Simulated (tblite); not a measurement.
Run report: C$_{6}$H$_{12}$O$_{2}$Si, geometry relaxation (part 1 of 2)

System: C$_{6}$H$_{12}$O$_{2}$Si, SMILES CC(=O)[C@@H]1COCC[SiH2]1.
Method: GFN2-xTB geometry optimisation, gas phase (tblite 0.8.0).

It belongs to a series of runs on one base structure; here: H on C replaced by COCH3.

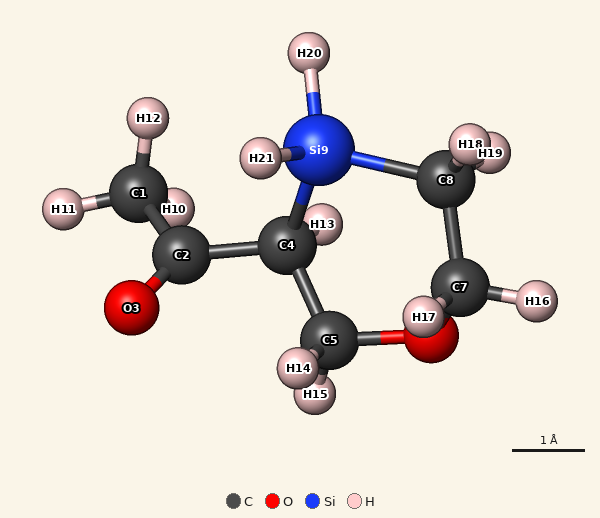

**Figure 1.** The starting structure (ball-and-stick view, seen at a tilt; atoms are numbered from 1 in the order of the input).

**Input**
```
{"job": {"kind": "relax", "xc": "GFN2-xTB", "basis": "xTB"}, "charge": 0, "multiplicity": 1}
C      3.083100     0.214400     0.344200
C      1.856600     0.483300    -0.523300
O      1.931300     1.242600    -1.471000
C      0.574600    -0.214100    -0.135800
C     -0.244500    -0.558700    -1.374200
O     -1.425200    -1.310700    -1.047600
C     -2.454900    -0.503700    -0.466100
C     -2.117600    -0.129900     0.987100
Si    -0.470200     0.761800     1.093900
H      3.292800    -0.853900     0.352800
H      3.933200     0.749500    -0.067200
H      2.891400     0.565900     1.365300
H      0.827900    -1.168100     0.371800
H     -0.520100     0.330200    -1.966100
H      0.352600    -1.180500    -2.045700
H     -3.374500    -1.105900    -0.461500
H     -2.640100     0.379400    -1.083600
H     -2.925300     0.469500     1.413900
H     -2.040100    -1.048200     1.583600
H      0.101300     0.713800     2.469700
H     -0.641200     2.180000     0.659200
```

The first line tells a small driver script what to run in tblite; the rest is the geometry in Å.

Launched with:
```bash
OMP_NUM_THREADS=1 python <driver script> task.json out
```

**Output**
```
step      E/eV     max force
  0    -784.02551    1.247
  1    -784.08933    0.709
  2    -784.10469    0.711
  3    -784.11642    0.276
  4    -784.13055    0.435
  5    -784.14007    0.386
  6    -784.14570    0.160
  7    -784.14856    0.100
  8    -784.15064    0.145
  9    -784.15225    0.133
 10    -784.15376    0.085
 11    -784.15527    0.107
 12    -784.15672    0.114
 13    -784.15786    0.095
 14    -784.15868    0.055
 15    -784.15935    0.049
 16    -784.15999    0.068
 17    -784.16065    0.074
 18    -784.16130    0.056
 19    -784.16199    0.063
 20    -784.16268    0.079
 21    -784.16331    0.071
 22    -784.16383    0.040
 23    -784.16426    0.051
 24    -784.16466    0.051
 25    -784.16503    0.054
 26    -784.16534    0.045
 27    -784.16560    0.039
 28    -784.16584    0.034
 29    -784.16610    0.041
 30    -784.16634    0.036
 31    -784.16653    0.031
 32    -784.16668    0.028
 33    -784.16679    0.029
 34    -784.16688    0.022
 35    -784.16696    0.023
 36    -784.16703    0.025
 37    -784.16714    0.038
 38    -784.16729    0.046
 39    -784.16748    0.039
 40    -784.16770    0.038
 41    -784.16792    0.041
 42    -784.16818    0.041
 43    -784.16849    0.045
 44    -784.16884    0.050
 45    -784.16920    0.059
 46    -784.16954    0.059
 47    -784.16984    0.052
 48    -784.17010    0.047
 49    -784.17033    0.048
 50    -784.17058    0.047
 51    -784.17083    0.044
 52    -784.17105    0.035
 53    -784.17121    0.039
 54    -784.17131    0.047
 55    -784.17144    0.041
 56    -784.17157    0.031
 57    -784.17185    0.034
 58    -784.17196    0.035
 59    -784.17213    0.022
 60    -784.17223    0.021
 61    -784.17231    0.022
 62    -784.17237    0.022
 63    -784.17243    0.020
 64    -784.17250    0.024
 65    -784.17259    0.022
 66    -784.17268    0.023
 67    -784.17274    0.021
 68    -784.17279    0.026
 69    -784.17283    0.015
 70    -784.17289    0.015
 71    -784.17292    0.016
 72    -784.17296    0.015
 73    -784.17299    0.014
 74    -784.17302    0.013
 75    -784.17304    0.010
 76    -784.17306    0.010
```

**Trajectory as extended XYZ (Å, eV, eV/Å), 11 of the 77 frames kept, from step=0 to step=76**
```
21
Properties=species:S:1:pos:R:3:forces:R:3 step=0 energy=-784.02551
C     3.0831    0.2144    0.3442   -0.5480   0.0450   0.0260
C     1.8566    0.4833   -0.5233    0.1580   0.3960  -0.2190
O     1.9313    1.2426   -1.4710   -0.2320  -0.4430   0.4730
C     0.5746   -0.2141   -0.1358    1.1120  -0.5100  -0.0640
C    -0.2445   -0.5587   -1.3742   -0.8660  -0.3020  -0.1300
O    -1.4252   -1.3107   -1.0476    0.0900   0.8510  -0.1220
C    -2.4549   -0.5037   -0.4661    0.3330  -0.6220   0.2740
C    -2.1176   -0.1299    0.9871   -0.3380  -0.1500   0.1040
Si   -0.4702    0.7618    1.0939    0.1210   1.1710   0.4120
H     3.2928   -0.8539    0.3528   -0.0030   0.0730   0.1080
H     3.9332    0.7495   -0.0672    0.0120   0.0130   0.0030
H     2.8914    0.5659    1.3653    0.0310  -0.1950  -0.2480
H     0.8279   -1.1681    0.3718   -0.0260   0.3220  -0.2560
H    -0.5201    0.3302   -1.9661    0.0360   0.0250   0.3280
H     0.3526   -1.1805   -2.0457   -0.1000  -0.2500   0.0730
H    -3.3745   -1.1059   -0.4615    0.2590  -0.0910  -0.1890
H    -2.6401    0.3794   -1.0836    0.1120   0.1470   0.0110
H    -2.9253    0.4695    1.4139    0.0240  -0.1290  -0.0940
H    -2.0401   -1.0482    1.5836   -0.2090   0.0890  -0.2000
H     0.1013    0.7138    2.4697   -0.0900  -0.0320  -0.3940
H    -0.6412    2.1800    0.6592    0.1230  -0.4080   0.1040
21
Properties=species:S:1:pos:R:3:forces:R:3 step=8 energy=-784.15064
C     3.0632    0.2174    0.3383    0.0070   0.0010  -0.0030
C     1.8535    0.4868   -0.5298    0.0180   0.0770  -0.0650
O     1.8997    1.2475   -1.4710   -0.0310  -0.0670   0.1250
C     0.6050   -0.2329   -0.1367    0.0250  -0.0100  -0.0190
C    -0.2590   -0.5623   -1.3656    0.0400  -0.0140  -0.0030
O    -1.4256   -1.2781   -1.0588   -0.0210  -0.0180   0.0280
C    -2.4353   -0.5104   -0.4524   -0.0360   0.0290  -0.0270
C    -2.1180   -0.1299    0.9960   -0.0070  -0.0140  -0.0170
Si   -0.4604    0.7990    1.0833   -0.0480   0.0140   0.0260
H     3.2817   -0.8487    0.3667   -0.0270   0.0260  -0.0400
H     3.9243    0.7508   -0.0601   -0.0390  -0.0110   0.0360
H     2.8748    0.5460    1.3590   -0.0580   0.0150  -0.0350
H     0.8568   -1.1715    0.3597    0.0430  -0.0410   0.0300
H    -0.5063    0.3605   -1.9099    0.0610  -0.0120   0.0180
H     0.3021   -1.2230   -2.0329    0.0290   0.0450  -0.0570
H    -3.3263   -1.1425   -0.4940   -0.0510   0.0110   0.0020
H    -2.6201    0.3967   -1.0493   -0.0120  -0.0010   0.0220
H    -2.9415    0.4568    1.3977   -0.0130   0.0270  -0.0050
H    -2.0686   -1.0510    1.5762    0.0250  -0.0100   0.0590
H     0.1088    0.7149    2.4349    0.0380   0.0220  -0.0420
H    -0.6176    2.1909    0.6481    0.0570  -0.0680  -0.0310
21
Properties=species:S:1:pos:R:3:forces:R:3 step=15 energy=-784.15935
C     3.0541    0.2201    0.3377    0.0050   0.0060   0.0080
C     1.8471    0.4885   -0.5276   -0.0070   0.0350  -0.0300
O     1.8790    1.2607   -1.4580   -0.0260   0.0030   0.0290
C     0.6121   -0.2508   -0.1315    0.0040  -0.0250  -0.0420
C    -0.2514   -0.5693   -1.3605   -0.0300   0.0000  -0.0260
O    -1.4283   -1.2756   -1.0614   -0.0030  -0.0290   0.0060
C    -2.4394   -0.5111   -0.4495    0.0130   0.0090  -0.0430
C    -2.1235   -0.1318    1.0007    0.0010  -0.0150  -0.0320
Si   -0.4599    0.7873    1.0761   -0.0060   0.0120   0.0250
H     3.2695   -0.8456    0.3550    0.0110   0.0010   0.0140
H     3.9175    0.7571   -0.0459   -0.0080   0.0230   0.0110
H     2.8432    0.5467    1.3536    0.0050  -0.0190   0.0230
H     0.8813   -1.1842    0.3663   -0.0030  -0.0350  -0.0050
H    -0.4810    0.3655   -1.8895   -0.0260   0.0200  -0.0100
H     0.3025   -1.2157   -2.0491    0.0030  -0.0110   0.0360
H    -3.3348   -1.1390   -0.5024    0.0190   0.0140   0.0370
H    -2.6228    0.4013   -1.0370   -0.0010   0.0180  -0.0150
H    -2.9485    0.4606    1.3931    0.0290   0.0130   0.0160
H    -2.0708   -1.0466    1.5921   -0.0140  -0.0040   0.0110
H     0.1318    0.7258    2.4159    0.0240   0.0000   0.0320
H    -0.5867    2.1730    0.6215    0.0100  -0.0160  -0.0450
21
Properties=species:S:1:pos:R:3:forces:R:3 step=23 energy=-784.16426
C     3.0441    0.2274    0.3433    0.0140  -0.0010   0.0210
C     1.8355    0.4915   -0.5212    0.0030   0.0210   0.0000
O     1.8500    1.2848   -1.4339    0.0150   0.0020   0.0170
C     0.6128   -0.2699   -0.1341    0.0100  -0.0300  -0.0400
C    -0.2548   -0.5754   -1.3626   -0.0290  -0.0090  -0.0160
O    -1.4353   -1.2772   -1.0666   -0.0020  -0.0300   0.0190
C    -2.4384   -0.5055   -0.4511    0.0170  -0.0100   0.0020
C    -2.1152   -0.1311    1.0001   -0.0120   0.0100  -0.0030
Si   -0.4457    0.7744    1.0780    0.0040   0.0010  -0.0200
H     3.2724   -0.8353    0.3523    0.0200  -0.0140  -0.0170
H     3.9033    0.7807   -0.0253   -0.0060   0.0230  -0.0070
H     2.8255    0.5343    1.3636   -0.0080   0.0090   0.0250
H     0.8886   -1.2087    0.3487    0.0000  -0.0220   0.0110
H    -0.4856    0.3642   -1.8833    0.0130   0.0010  -0.0210
H     0.2999   -1.2216   -2.0508   -0.0290   0.0050   0.0030
H    -3.3368   -1.1298   -0.4903    0.0100   0.0260  -0.0130
H    -2.6185    0.4072   -1.0416   -0.0050  -0.0160   0.0320
H    -2.9291    0.4749    1.3931   -0.0120   0.0240   0.0130
H    -2.0815   -1.0452    1.5946    0.0140   0.0010  -0.0130
H     0.1577    0.7339    2.4152   -0.0130   0.0000  -0.0070
H    -0.5579    2.1434    0.5712   -0.0040   0.0080   0.0140
21
Properties=species:S:1:pos:R:3:forces:R:3 step=30 energy=-784.16634
C     3.0416    0.2323    0.3525    0.0060  -0.0030  -0.0030
C     1.8341    0.4902   -0.5152   -0.0220   0.0090   0.0250
O     1.8446    1.3006   -1.4127    0.0000   0.0060  -0.0280
C     0.6164   -0.2858   -0.1435   -0.0110   0.0010  -0.0020
C    -0.2593   -0.5837   -1.3688   -0.0030  -0.0130   0.0090
O    -1.4393   -1.2827   -1.0601   -0.0070   0.0240  -0.0200
C    -2.4385   -0.5037   -0.4477    0.0000   0.0020   0.0020
C    -2.1125   -0.1263    1.0010   -0.0050  -0.0070   0.0040
Si   -0.4373    0.7677    1.0687    0.0060  -0.0050  -0.0120
H     3.2861   -0.8264    0.3452    0.0220  -0.0220   0.0060
H     3.8899    0.8039   -0.0123    0.0240   0.0260   0.0080
H     2.8187    0.5262    1.3761   -0.0100  -0.0110   0.0040
H     0.8904   -1.2274    0.3372    0.0010   0.0200  -0.0130
H    -0.4880    0.3580   -1.8890    0.0040  -0.0330   0.0100
H     0.2850   -1.2330   -2.0617   -0.0070  -0.0010   0.0000
H    -3.3412   -1.1208   -0.4883   -0.0010   0.0050   0.0020
H    -2.6144    0.4097   -1.0362    0.0010   0.0020  -0.0160
H    -2.9195    0.4882    1.3964   -0.0010  -0.0080   0.0010
H    -2.0804   -1.0411    1.5936    0.0010   0.0060   0.0200
H     0.1612    0.7364    2.4078    0.0010  -0.0080  -0.0050
H    -0.5466    2.1346    0.5564    0.0010   0.0100   0.0080
21
Properties=species:S:1:pos:R:3:forces:R:3 step=38 energy=-784.16729
C     3.0422    0.2356    0.3555   -0.0130   0.0010  -0.0030
C     1.8337    0.4905   -0.5149   -0.0220  -0.0060   0.0150
O     1.8419    1.3049   -1.4088    0.0130   0.0040  -0.0270
C     0.6162   -0.2900   -0.1480    0.0020  -0.0110  -0.0060
C    -0.2627   -0.5916   -1.3712    0.0160   0.0060   0.0020
O    -1.4468   -1.2844   -1.0624    0.0250   0.0360   0.0150
C    -2.4404   -0.5008   -0.4468   -0.0060  -0.0030   0.0040
C    -2.1120   -0.1246    1.0023   -0.0030   0.0020  -0.0060
Si   -0.4358    0.7664    1.0642    0.0240  -0.0100  -0.0090
H     3.3047   -0.8193    0.3385   -0.0020  -0.0090  -0.0140
H     3.8858    0.8240    0.0054   -0.0010   0.0190  -0.0020
H     2.8094    0.5121    1.3817   -0.0130  -0.0070   0.0050
H     0.8955   -1.2304    0.3309   -0.0110   0.0070   0.0090
H    -0.4869    0.3485   -1.8951   -0.0040  -0.0120   0.0050
H     0.2768   -1.2452   -2.0636    0.0090  -0.0090   0.0080
H    -3.3460   -1.1127   -0.4865   -0.0140  -0.0100   0.0030
H    -2.6132    0.4128   -1.0365    0.0050   0.0050   0.0030
H    -2.9175    0.4920    1.3978    0.0010  -0.0060  -0.0030
H    -2.0792   -1.0364    1.6003   -0.0080   0.0040  -0.0140
H     0.1660    0.7304    2.4009    0.0070  -0.0040   0.0130
H    -0.5403    2.1353    0.5560   -0.0020   0.0040   0.0040
```

Run time: the GFN2-xTB geometry optimisation behind this (21 atoms in its input) took 2.1 s of wall time on one thread of Intel Xeon at 2.5 GHz, with a peak memory of 0.18 GiB. The host was shared, so the time is rough.
